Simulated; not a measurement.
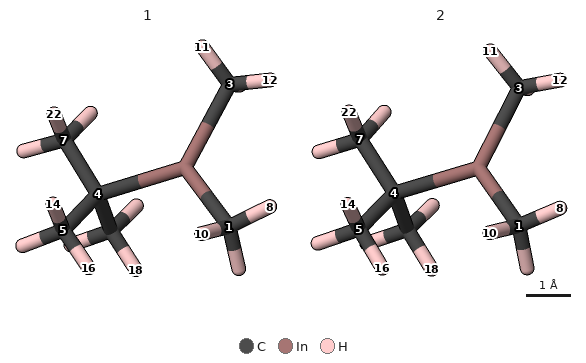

Two geometries of C$_{6}$H$_{15}$In, drawn at one scale. One is the start of a relaxation, the other its converged end. Style: stick. Shown at a tilt.

Computed with RKS PBE0-D4/def2-TZVP. (force threshold 0.005 eV/Å; at most 150 steps)

**Which of the two is the end point?**

Structure 2 is the relaxed one. The start comes from GFN2-xTB. The largest move after the best rigid fit is that of an H atom, 0.15 Å. By element the largest moves are H 0.15 Å, C 0.11 Å, In 0.02 Å. Near-neighbour distances that change, for instance: C–In 2.305 → 2.204 Å, C–In 2.261 → 2.166 Å, C–H 1.094 → 1.101 Å. Bond angles that change, for instance: In–C–H 109.0° → 111.8°, C–In–C 119.3° → 121.9°. The energy falls by 15.7 kJ/mol in 6 accepted moves (7 points after the start). The largest force component goes from 0.82 to 0.0046 eV/Å. The line search rejected the trial step at point 2 of the run, counted from 0.

Timing: the PBE0-D4/def2-TZVP relaxation behind this (22 atoms in its input) took 18 s on one NVIDIA H100 GPU, with 2 threads (processor not recorded). The GPU was shared with other jobs. The program was a development build.
